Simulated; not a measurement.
# Atomic motion in the optical modes of HfO₂

HfO₂, monoclinic, space group P2₁/c (No. 14). The arrows show how the atoms move in one of the vibrations at the zone centre; half a period later all arrows turn round. Modes computed with PBEsol by linear response (a plane-wave cutoff of 420 eV and 6 × 6 × 6 k-points), at the computed lattice constants.

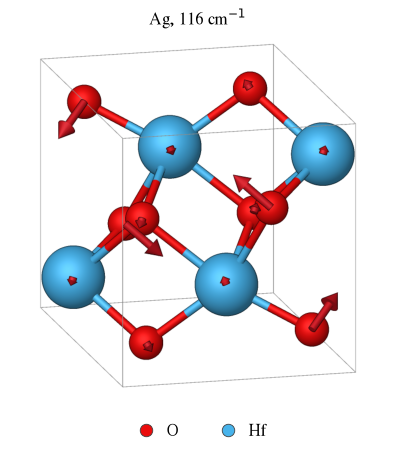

The Ag mode at 116 cm⁻¹: O has 74 % of the kinetic energy. It absorbs no infrared light.

Cost of the run (DFPT phonons, PBEsol, HfO2, 12 atoms, k-mesh 6×6×6, cutoff 420 eV): 11 min of wall time on 8 threads of Arm Neoverse V1, shared host.
